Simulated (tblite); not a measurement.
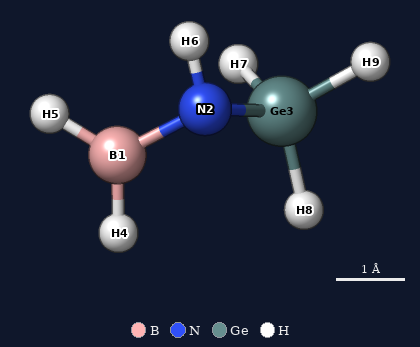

Fig. 1: The structure as given in the input (ball-and-stick view, seen at a tilt; atoms are numbered from 1 in the order of the input). Sticks mark near contacts.

Geometry relaxation, with input and output: GeBNH6

System: GeBNH6, SMILES B[NH][GeH3].
Method: GFN2-xTB geometry optimisation, gas phase (tblite 0.8.0).

It belongs to a series of runs on one base structure; here: H on N replaced by BH2.

**What the program printed**
```
step      E/eV     max force
  0    -248.64608    3.044
  1    -248.83215    1.868
  2    -248.93160    1.630
  3    -248.97623    0.906
  4    -249.01929    0.643
  5    -249.03116    0.593
  6    -249.06591    0.531
  7    -249.08189    0.566
  8    -249.11965    0.726
  9    -249.14316    0.704
 10    -249.18004    0.465
 11    -249.20463    0.459
 12    -249.23739    0.567
 13    -249.28466    0.599
 14    -249.32590    0.439
 15    -249.34756    0.471
 16    -249.35193    0.568
 17    -249.36276    0.282
 18    -249.36754    0.232
 19    -249.37388    0.169
 20    -249.37721    0.188
 21    -249.38166    0.183
 22    -249.38445    0.142
 23    -249.38593    0.092
 24    -249.38653    0.072
 25    -249.38718    0.071
 26    -249.38755    0.055
 27    -249.38770    0.034
 28    -249.38778    0.036
 29    -249.38789    0.035
 30    -249.38799    0.031
 31    -249.38806    0.022
 32    -249.38809    0.014
 33    -249.38811    0.013
 34    -249.38814    0.019
 35    -249.38818    0.021
 36    -249.38824    0.027
 37    -249.38830    0.032
 38    -249.38837    0.029
 39    -249.38844    0.024
 40    -249.38852    0.027
 41    -249.38861    0.028
 42    -249.38871    0.028
 43    -249.38879    0.022
 44    -249.38885    0.020
 45    -249.38890    0.022
 46    -249.38896    0.025
 47    -249.38905    0.026
 48    -249.38912    0.021
 49    -249.38917    0.016
 50    -249.38919    0.018
 51    -249.38924    0.024
 52    -249.38935    0.035
 53    -249.38961    0.056
 54    -249.39015    0.066
 55    -249.39061    0.083
 56    -249.39098    0.056
 57    -249.39124    0.058
 58    -249.39161    0.060
 59    -249.39208    0.083
 60    -249.39279    0.087
 61    -249.39337    0.092
 62    -249.39373    0.054
 63    -249.39405    0.087
 64    -249.39438    0.080
 65    -249.39525    0.047
 66    -249.39557    0.025
 67    -249.39560    0.030
 68    -249.39563    0.013
 69    -249.39565    0.015
 70    -249.39565    0.009
```

**Trajectory as extended XYZ (Å, eV, eV/Å), 24 of the 71 frames kept, from step=0 to step=70**
```
9
Properties=species:S:1:pos:R:3:forces:R:3 step=0 energy=-248.64608
B     1.4659   -0.3451   -0.2061   -1.0030   1.7050   0.4100
N     0.5301    0.7635    0.2875    1.2760  -2.7000   0.5890
Ge   -1.2073    0.1812    0.0123   -0.4640   0.1860  -0.4350
H     1.4935   -0.5984   -1.3653   -0.1530   0.1500   0.4700
H     2.1749   -0.9087    0.5518   -0.1270   0.2760  -0.1550
H     0.6594    0.8239    1.3291   -0.0970   0.2870  -1.2170
H    -1.4555   -1.1517    0.7481   -0.0330   0.3800  -0.2200
H    -1.4506   -0.0075   -1.5058    0.1370   0.0710   0.6750
H    -2.1969    1.2489    0.5505    0.4640  -0.3550  -0.1180
9
Properties=species:S:1:pos:R:3:forces:R:3 step=3 energy=-248.97623
B     1.4549   -0.3002   -0.1940    0.5360  -0.4190  -0.0950
N     0.5464    0.6464    0.3055   -0.8200  -0.3700  -0.1040
Ge   -1.2227    0.1891   -0.0067   -0.0060  -0.0510   0.0440
H     1.4797   -0.5856   -1.3358   -0.2170   0.1300   0.0940
H     2.1672   -0.8854    0.5384    0.2280   0.2560  -0.0230
H     0.6604    0.8401    1.2889    0.0950   0.1800   0.2080
H    -1.4587   -1.1272    0.7338   -0.1100   0.2730  -0.1800
H    -1.4431   -0.0037   -1.4735    0.0550   0.0210   0.0480
H    -2.1705    1.2326    0.5455    0.2390  -0.0190   0.0100
9
Properties=species:S:1:pos:R:3:forces:R:3 step=6 energy=-249.06591
B     1.4829   -0.3120   -0.1895   -0.0200  -0.1720   0.0520
N     0.4892    0.5403    0.3292    0.3560   0.0080   0.0370
Ge   -1.2482    0.1790   -0.0083   -0.0820   0.0990  -0.2360
H     1.4424   -0.5707   -1.3349   -0.0320  -0.0710   0.1050
H     2.2338   -0.8416    0.5463    0.2620   0.3100  -0.1710
H     0.6638    0.8653    1.2719   -0.0940  -0.0490   0.0800
H    -1.4900   -1.0902    0.7055   -0.3340  -0.3860   0.1450
H    -1.4331    0.0001   -1.4684   -0.0100   0.0130  -0.1120
H    -2.1272    1.2358    0.5503   -0.0450   0.2480   0.1010
9
Properties=species:S:1:pos:R:3:forces:R:3 step=9 energy=-249.14316
B     1.4996   -0.3483   -0.1722    0.3020  -0.0540  -0.0490
N     0.4784    0.4411    0.3689   -0.0790   0.1180  -0.0430
Ge   -1.2877    0.1713   -0.0268    0.2800   0.0070   0.1210
H     1.3956   -0.5760   -1.3376    0.1330  -0.2560   0.5010
H     2.3807   -0.7463    0.5398   -0.2350   0.3700  -0.5510
H     0.6488    0.8780    1.2653   -0.0610  -0.2160   0.1270
H    -1.5902   -1.1081    0.6919   -0.2900  -0.0650  -0.0520
H    -1.4260    0.0059   -1.5010   -0.0590   0.0510   0.0120
H    -2.0857    1.2884    0.5738    0.0100   0.0450  -0.0660
9
Properties=species:S:1:pos:R:3:forces:R:3 step=12 energy=-249.23739
B     1.5373   -0.3682   -0.1549   -0.2520   0.5010   0.0820
N     0.4769    0.3550    0.4051   -0.0740   0.0830   0.0760
Ge   -1.2918    0.1622   -0.0276   -0.1170  -0.1740   0.1890
H     1.3727   -0.6382   -1.2702    0.1020  -0.4740  -0.2570
H     2.5113   -0.5857    0.4473    0.1560   0.0960   0.0080
H     0.6215    0.8474    1.2785    0.0460  -0.2590   0.0920
H    -1.7464   -1.1370    0.6674   -0.0120   0.4140  -0.2570
H    -1.4289    0.0225   -1.5271   -0.0190   0.0820   0.2850
H    -2.0390    1.3478    0.5836    0.1700  -0.2690  -0.2190
9
Properties=species:S:1:pos:R:3:forces:R:3 step=15 energy=-249.34756
B     1.5696   -0.3171   -0.1424   -0.1610  -0.1630  -0.4120
N     0.4574    0.2677    0.4565    0.1230  -0.0490   0.0730
Ge   -1.3005    0.1290    0.0001   -0.1860   0.0670  -0.2150
H     1.3753   -0.8067   -1.1838   -0.0050  -0.1730  -0.1810
H     2.6463   -0.3519    0.2986    0.0560   0.2390   0.3120
H     0.5970    0.7599    1.3232    0.0750   0.0490   0.2630
H    -1.9387   -1.0994    0.5926    0.0630   0.0530   0.0470
H    -1.4376    0.0599   -1.4928    0.0540   0.0240   0.1150
H    -1.9552    1.3645    0.5501   -0.0200  -0.0460  -0.0020
9
Properties=species:S:1:pos:R:3:forces:R:3 step=18 energy=-249.36754
B     1.5639   -0.3172   -0.1620    0.0230  -0.0700  -0.0190
N     0.4633    0.2699    0.4620   -0.0680  -0.1030  -0.0420
Ge   -1.3056    0.1309   -0.0047    0.1070   0.0700   0.0160
H     1.3797   -0.8314   -1.1944   -0.0390  -0.0790  -0.1100
H     2.6396   -0.3295    0.3078   -0.0930   0.1810   0.1120
H     0.6020    0.7516    1.3404    0.0890  -0.0550   0.0280
H    -1.9391   -1.0902    0.5911    0.0240  -0.0220   0.0710
H    -1.4354    0.0637   -1.4834    0.0400   0.0130  -0.0950
H    -1.9548    1.3582    0.5453   -0.0820   0.0650   0.0390
9
Properties=species:S:1:pos:R:3:forces:R:3 step=21 energy=-249.38166
B     1.5656   -0.3256   -0.1758   -0.0620  -0.0240   0.0380
N     0.4635    0.2387    0.4713    0.0110  -0.0260  -0.0240
Ge   -1.3001    0.1385   -0.0045   -0.1110  -0.0540   0.0300
H     1.3768   -0.8731   -1.2022    0.0620   0.0750   0.1470
H     2.6321   -0.2560    0.3134   -0.0610   0.0290  -0.0620
H     0.6162    0.7240    1.3497    0.0500  -0.1150  -0.1330
H    -1.9573   -1.0821    0.5933    0.0740   0.0830  -0.0010
H    -1.4264    0.0729   -1.4897    0.0480   0.0180   0.0010
H    -1.9569    1.3686    0.5466   -0.0100   0.0140   0.0040
9
Properties=species:S:1:pos:R:3:forces:R:3 step=24 energy=-249.38653
B     1.5646   -0.3274   -0.1754    0.0000  -0.0320   0.0170
N     0.4575    0.2130    0.4738   -0.0600   0.0240  -0.0320
Ge   -1.3055    0.1379   -0.0020   -0.0550   0.0220  -0.0310
H     1.3805   -0.8883   -1.1864    0.0560  -0.0090  -0.0230
H     2.6294   -0.2142    0.3011    0.0200   0.0010  -0.0240
H     0.6256    0.7018    1.3422    0.0050  -0.0040   0.0380
H    -1.9664   -1.0705    0.5914    0.0020  -0.0270   0.0430
H    -1.4184    0.0799   -1.4886    0.0300   0.0110   0.0060
H    -1.9537    1.3737    0.5458    0.0030   0.0140   0.0060
9
Properties=species:S:1:pos:R:3:forces:R:3 step=27 energy=-249.38770
B     1.5617   -0.3310   -0.1736   -0.0010   0.0220  -0.0100
N     0.4531    0.2170    0.4695    0.0000  -0.0210   0.0020
Ge   -1.3123    0.1396   -0.0031    0.0070   0.0050   0.0120
H     1.3899   -0.8921   -1.1864    0.0170  -0.0120  -0.0210
H     2.6283   -0.2091    0.2970    0.0080  -0.0080   0.0080
H     0.6275    0.6945    1.3441   -0.0330   0.0000  -0.0080
H    -1.9652   -1.0722    0.5975    0.0010   0.0040   0.0170
H    -1.4136    0.0822   -1.4896    0.0070   0.0030  -0.0010
H    -1.9558    1.3770    0.5466   -0.0060   0.0080   0.0000
9
Properties=species:S:1:pos:R:3:forces:R:3 step=30 energy=-249.38799
B     1.5613   -0.3301   -0.1756    0.0100  -0.0020  -0.0120
N     0.4515    0.2153    0.4683    0.0150  -0.0060  -0.0040
Ge   -1.3135    0.1410   -0.0025   -0.0020  -0.0130   0.0000
H     1.3946   -0.8922   -1.1911    0.0100   0.0190   0.0220
H     2.6272   -0.2118    0.2999   -0.0090  -0.0040  -0.0040
H     0.6235    0.6941    1.3429   -0.0140  -0.0120  -0.0130
H    -1.9621   -1.0717    0.6026   -0.0040   0.0140   0.0040
H    -1.4111    0.0829   -1.4898   -0.0050   0.0010   0.0100
H    -1.9580    1.3785    0.5472   -0.0010   0.0020  -0.0030
9
Properties=species:S:1:pos:R:3:forces:R:3 step=33 energy=-249.38811
B     1.5627   -0.3291   -0.1764    0.0060  -0.0060   0.0050
N     0.4511    0.2118    0.4677    0.0000   0.0030  -0.0070
Ge   -1.3143    0.1404   -0.0019    0.0020   0.0000  -0.0020
H     1.3977   -0.8925   -1.1897    0.0030   0.0060  -0.0110
H     2.6282   -0.2099    0.2982    0.0010   0.0050   0.0070
H     0.6201    0.6918    1.3417    0.0020  -0.0050   0.0070
H    -1.9641   -1.0700    0.6044   -0.0090   0.0040   0.0070
H    -1.4105    0.0837   -1.4886   -0.0100  -0.0040  -0.0020
H    -1.9575    1.3797    0.5467    0.0050  -0.0040  -0.0040
9
Properties=species:S:1:pos:R:3:forces:R:3 step=37 energy=-249.38830
B     1.5664   -0.3304   -0.1769   -0.0210   0.0240   0.0020
N     0.4522    0.2099    0.4641   -0.0090  -0.0070   0.0140
Ge   -1.3145    0.1391   -0.0021    0.0000   0.0050  -0.0030
H     1.4041   -0.8890   -1.1935    0.0090   0.0030  -0.0020
H     2.6297   -0.2067    0.3011    0.0060  -0.0070   0.0060
H     0.6162    0.6852    1.3421    0.0150  -0.0100  -0.0090
H    -1.9704   -1.0651    0.6110    0.0010   0.0010  -0.0010
H    -1.4148    0.0825   -1.4883   -0.0100  -0.0130  -0.0050
H    -1.9553    1.3804    0.5444    0.0080   0.0040  -0.0020
9
Properties=species:S:1:pos:R:3:forces:R:3 step=40 energy=-249.38852
B     1.5676   -0.3291   -0.1775    0.0120   0.0100  -0.0180
N     0.4508    0.2078    0.4609    0.0050  -0.0070   0.0050
Ge   -1.3153    0.1390   -0.0035   -0.0110  -0.0040  -0.0010
H     1.4128   -0.8787   -1.2011    0.0070   0.0080   0.0170
H     2.6285   -0.2114    0.3098   -0.0140  -0.0060  -0.0090
H     0.6153    0.6792    1.3404    0.0070  -0.0030   0.0160
H    -1.9718   -1.0591    0.6200    0.0000  -0.0090  -0.0070
H    -1.4215    0.0775   -1.4888   -0.0060  -0.0160  -0.0040
H    -1.9527    1.3808    0.5420    0.0000   0.0270   0.0010
9
Properties=species:S:1:pos:R:3:forces:R:3 step=43 energy=-249.38879
B     1.5711   -0.3240   -0.1800    0.0100  -0.0130   0.0040
N     0.4496    0.2016    0.4594    0.0040   0.0010  -0.0030
Ge   -1.3178    0.1380   -0.0046   -0.0030   0.0070   0.0120
H     1.4254   -0.8702   -1.2051   -0.0070   0.0020  -0.0180
H     2.6289   -0.2100    0.3141   -0.0050   0.0070  -0.0040
H     0.6148    0.6671    1.3420   -0.0120  -0.0010   0.0180
H    -1.9802   -1.0526    0.6282    0.0070  -0.0050  -0.0090
H    -1.4317    0.0693   -1.4897    0.0040  -0.0140   0.0060
H    -1.9467    1.3868    0.5377    0.0020   0.0160  -0.0070
9
Properties=species:S:1:pos:R:3:forces:R:3 step=46 energy=-249.38896
B     1.5738   -0.3231   -0.1814   -0.0240  -0.0020   0.0060
N     0.4502    0.1984    0.4591   -0.0070   0.0010   0.0070
Ge   -1.3192    0.1384   -0.0035    0.0120   0.0060  -0.0010
H     1.4309   -0.8664   -1.2093   -0.0060   0.0130   0.0000
H     2.6295   -0.2065    0.3155    0.0070   0.0020  -0.0040
H     0.6125    0.6595    1.3455   -0.0070  -0.0150  -0.0140
H    -1.9848   -1.0502    0.6309    0.0090   0.0050  -0.0030
H    -1.4363    0.0629   -1.4891    0.0090  -0.0080   0.0190
H    -1.9431    1.3930    0.5343    0.0060  -0.0020  -0.0110
9
Properties=species:S:1:pos:R:3:forces:R:3 step=49 energy=-249.38917
B     1.5744   -0.3224   -0.1820   -0.0040   0.0080  -0.0060
N     0.4487    0.1940    0.4583   -0.0010   0.0000   0.0040
Ge   -1.3199    0.1401   -0.0025    0.0030  -0.0070  -0.0070
H     1.4376   -0.8548   -1.2165   -0.0120   0.0080   0.0080
H     2.6286   -0.2069    0.3192    0.0000  -0.0040  -0.0060
H     0.6089    0.6491    1.3477    0.0020  -0.0070   0.0060
H    -1.9860   -1.0453    0.6355   -0.0020   0.0030   0.0140
H    -1.4412    0.0519   -1.4856    0.0130   0.0020  -0.0050
H    -1.9376    1.4002    0.5280    0.0010  -0.0040  -0.0080
9
Properties=species:S:1:pos:R:3:forces:R:3 step=52 energy=-249.38935
B     1.5751   -0.3185   -0.1837    0.0240   0.0030   0.0070
N     0.4468    0.1893    0.4576    0.0100   0.0010   0.0030
Ge   -1.3202    0.1392   -0.0034   -0.0160  -0.0030   0.0120
H     1.4433   -0.8413   -1.2219   -0.0180  -0.0080  -0.0290
H     2.6280   -0.2077    0.3217   -0.0040   0.0010  -0.0030
H     0.6059    0.6355    1.3510    0.0000   0.0060   0.0320
H    -1.9897   -1.0381    0.6454   -0.0050   0.0010   0.0130
H    -1.4442    0.0422   -1.4842    0.0150  -0.0010  -0.0270
H    -1.9313    1.4053    0.5195   -0.0050   0.0000  -0.0070
9
Properties=species:S:1:pos:R:3:forces:R:3 step=55 energy=-249.39061
B     1.5811   -0.2877   -0.1991    0.0180  -0.0120   0.0330
N     0.4377    0.1506    0.4655    0.0570  -0.0060   0.0600
Ge   -1.3237    0.1323   -0.0062   -0.0500   0.0310   0.0500
H     1.4640   -0.7327   -1.2745    0.0040   0.0050  -0.0360
H     2.6245   -0.2043    0.3315   -0.0050  -0.0030  -0.0270
H     0.5787    0.5190    1.3986    0.0090  -0.0010  -0.0230
H    -2.0202   -0.9819    0.7269   -0.0090   0.0420  -0.0230
H    -1.4477   -0.0443   -1.4790    0.0170  -0.0160  -0.0200
H    -1.8810    1.4550    0.4385   -0.0420  -0.0400  -0.0140
9
Properties=species:S:1:pos:R:3:forces:R:3 step=58 energy=-249.39161
B     1.5799   -0.2835   -0.2000   -0.0260  -0.0140  -0.0290
N     0.4387    0.1388    0.4783   -0.0190  -0.0090   0.0060
Ge   -1.3238    0.1323   -0.0036    0.0500  -0.0060  -0.0260
H     1.4497   -0.7152   -1.2824    0.0340   0.0240   0.0260
H     2.6268   -0.1946    0.3204    0.0140  -0.0170  -0.0200
H     0.5769    0.4968    1.4148    0.0280   0.0090   0.0070
H    -2.0278   -0.9687    0.7362   -0.0340   0.0160  -0.0050
H    -1.4317   -0.0610   -1.4785    0.0110  -0.0110   0.0340
H    -1.8752    1.4611    0.4169   -0.0590   0.0090   0.0070
9
Properties=species:S:1:pos:R:3:forces:R:3 step=61 energy=-249.39337
B     1.5787   -0.2746   -0.2044   -0.0310   0.0080  -0.0370
N     0.4394    0.1188    0.4965   -0.0010   0.0230   0.0070
Ge   -1.3200    0.1328   -0.0015    0.0170  -0.0270  -0.0230
H     1.4508   -0.6692   -1.3031    0.0000   0.0290   0.0720
H     2.6313   -0.1953    0.3051    0.0100  -0.0140   0.0120
H     0.5779    0.4567    1.4429    0.0190  -0.0390  -0.0810
H    -2.0516   -0.9358    0.7612   -0.0120   0.0070  -0.0130
H    -1.4139   -0.0993   -1.4736    0.0140  -0.0010   0.0660
H    -1.8790    1.4719    0.3791   -0.0180   0.0140  -0.0020
9
Properties=species:S:1:pos:R:3:forces:R:3 step=64 energy=-249.39438
B     1.5774   -0.2645   -0.2089    0.0040   0.0220   0.0130
N     0.4371    0.1108    0.5005    0.0420   0.0030  -0.0120
Ge   -1.3180    0.1307   -0.0020   -0.0550   0.0360   0.0450
H     1.4548   -0.6231   -1.3178   -0.0170   0.0030   0.0170
H     2.6291   -0.2073    0.3059    0.0040  -0.0040   0.0140
H     0.5760    0.4215    1.4552    0.0100  -0.0290  -0.0530
H    -2.0604   -0.9138    0.7846   -0.0030   0.0090  -0.0180
H    -1.4089   -0.1321   -1.4652    0.0110  -0.0060   0.0120
H    -1.8734    1.4838    0.3498    0.0040  -0.0340  -0.0180
9
Properties=species:S:1:pos:R:3:forces:R:3 step=67 energy=-249.39560
B     1.5812   -0.2372   -0.2192   -0.0050   0.0030  -0.0080
N     0.4340    0.0782    0.5071    0.0030  -0.0020   0.0240
Ge   -1.3215    0.1298    0.0041   -0.0010   0.0060  -0.0040
H     1.4654   -0.5188   -1.3510    0.0000   0.0020   0.0240
H     2.6273   -0.2124    0.3101    0.0050  -0.0010  -0.0050
H     0.5714    0.3194    1.4814   -0.0030  -0.0100  -0.0280
H    -2.0940   -0.8521    0.8397    0.0120   0.0070  -0.0050
H    -1.4027   -0.2121   -1.4431   -0.0090   0.0050   0.0070
H    -1.8476    1.5113    0.2731   -0.0020  -0.0100  -0.0060
9
Properties=species:S:1:pos:R:3:forces:R:3 step=70 energy=-249.39565
B     1.5811   -0.2381   -0.2186   -0.0010   0.0000   0.0010
N     0.4341    0.0789    0.5071    0.0020  -0.0020   0.0040
Ge   -1.3212    0.1300    0.0040    0.0000   0.0020  -0.0030
H     1.4641   -0.5254   -1.3481    0.0000   0.0000   0.0050
H     2.6279   -0.2106    0.3090    0.0040   0.0000  -0.0020
H     0.5720    0.3240    1.4798   -0.0020  -0.0040  -0.0030
H    -2.0927   -0.8549    0.8359    0.0080   0.0030   0.0000
H    -1.4029   -0.2076   -1.4437   -0.0070   0.0030   0.0000
H    -1.8488    1.5096    0.2766   -0.0040  -0.0020  -0.0040
```

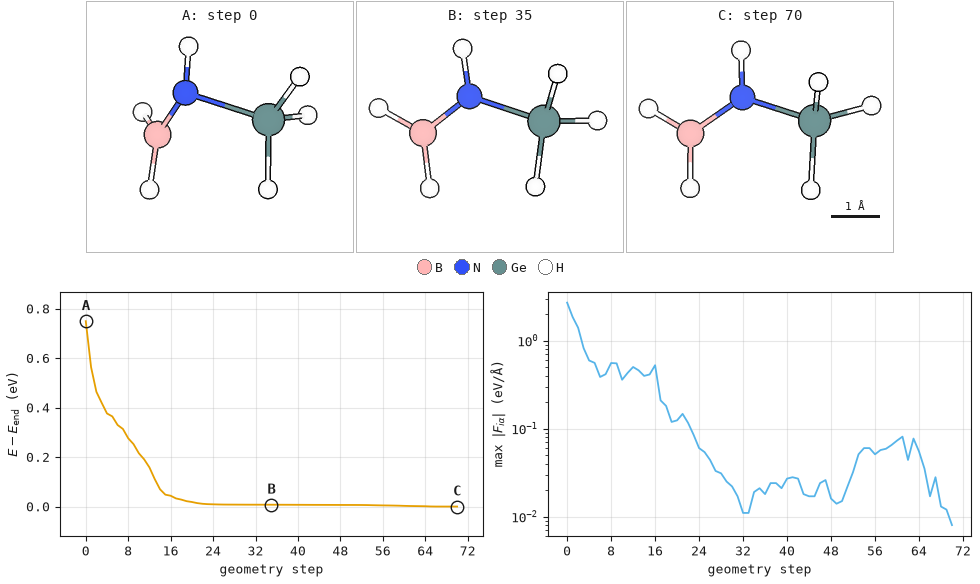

Fig. 2: Frames of the relaxation (ball-and-stick view, seen at a tilt) above the curves, on which the letters mark them (steps are counted from 0).

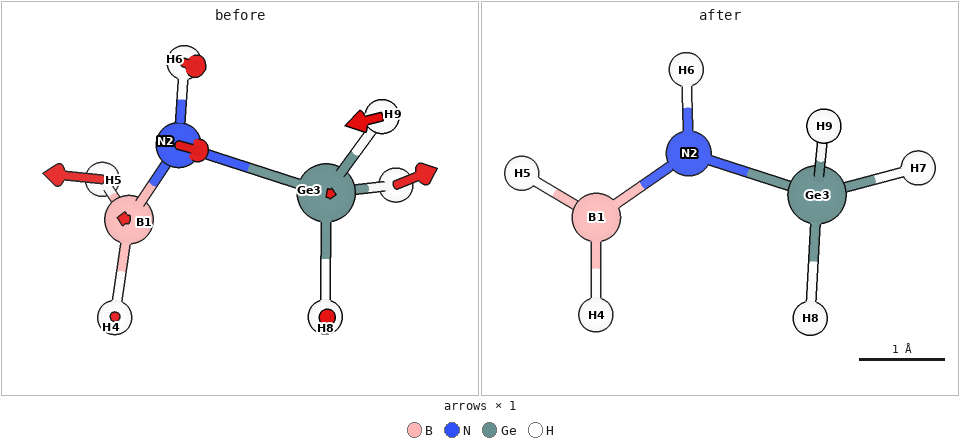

Fig. 3: Before (left) and after (right) the relaxation, at one scale (ball-and-stick view, seen at a tilt). The red arrows give the displacements, at true length. After 70 geometry steps the energy has fallen by 0.750 eV. Largest force component: 2.7 eV/Å at the start, 0.008 eV/Å at the end. The atom that moves furthest after the best rigid fit is H5 (0.89 Å). By element the largest moves are H 0.89 Å, N 0.72 Å, B 0.16 Å, Ge 0.13 Å. Among the contacts that change: B1–N2 1.532 → 1.394 Å, Ge3–H8 1.549 → 1.489 Å, Ge3–H9 1.552 → 1.502 Å, Ge3–H7 1.543 → 1.502 Å. Among the angles that change: B1–N2–Ge3 107.3° → 130.8°, B1–N2–H6 106.6° → 116.3°, Ge3–N2–H6 106.3° → 112.9°. (Atoms are counted from 1 in the order of the input.)

The run was set up as follows.

**Input file**
```
{"job": {"kind": "relax", "xc": "GFN2-xTB", "basis": "xTB"}, "charge": 0, "multiplicity": 1}
B      1.465900    -0.345100    -0.206100
N      0.530100     0.763500     0.287500
Ge    -1.207300     0.181200     0.012300
H      1.493500    -0.598400    -1.365300
H      2.174900    -0.908700     0.551800
H      0.659400     0.823900     1.329100
H     -1.455500    -1.151700     0.748100
H     -1.450600    -0.007500    -1.505800
H     -2.196900     1.248900     0.550500
```

The first line tells a small driver script what to run in tblite; the rest is the geometry in Å.

Launch command:
```bash
OMP_NUM_THREADS=1 python <driver script> task.json out
```

**Results in brief**

- outcome: converged
- total energy: −249.3957 eV
- hardware: 1 CPU thread, shared host
- peak memory: 0.18 GiB

Time and hardware: the GFN2-xTB geometry optimisation behind this (9 atoms in its input) took 0.23 s of wall time on one thread of Arm Neoverse V1. The machine was shared with other jobs, which can slow a run.
